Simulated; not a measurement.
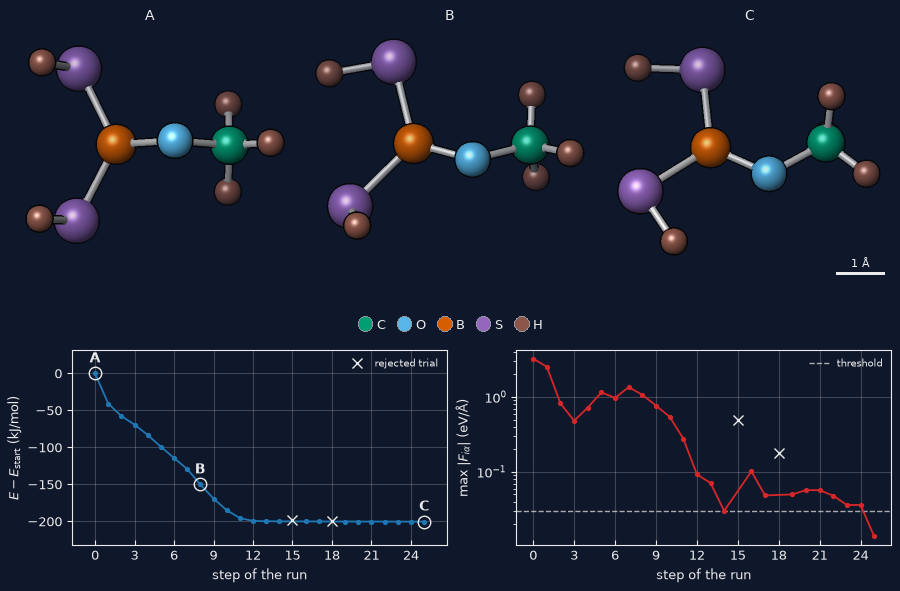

Frames of a relaxation of CH$_{5}$BOS$_{2}$ (coarse preliminary run), marked on the history of the run. Style: ball-and-stick. Shown face on.

The start comes from a force field.

Computed with RKS PBE-D4/def2-SVP. Set-up: force threshold 0.03 eV/Å; at most 200 steps.

> Describe the path.

An S atom moves most after the best rigid fit: 1.35 Å. Largest moves by element: S 1.35 Å, H 1.33 Å, O 0.85 Å, B 0.22 Å, C 0.10 Å. Among the contacts that change: B–O 1.494 → 1.363 Å, C–H 1.031 → 1.107 Å, H–S 1.431 → 1.361 Å, B–S 1.886 → 1.836 Å. Among the angles between lasting bonds that change: C–O–B 110.4° → 122.5°, B–S–H 91.3° → 95.9°, B–S–H 98.0° → 94.6°. Among other motions, groups turn about B–S by about 90°, B–O by about 90°, B–S by about 90°. The energy falls by 200.2 kJ/mol in 23 accepted moves (25 points after the start). The largest force component goes from 3.2 to 0.014 eV/Å. The line search rejected the trial steps at points 15, 18 of the run, counted from 0. Cost: 21 s on 4 threads of Intel Xeon Platinum 8488C (shared host). From step 0 to 8: an H atom moves most (0.89 Å), energy −150.0 kJ/mol. From step 8 to 25: an S atom moves most (0.87 Å), energy −50.2 kJ/mol.
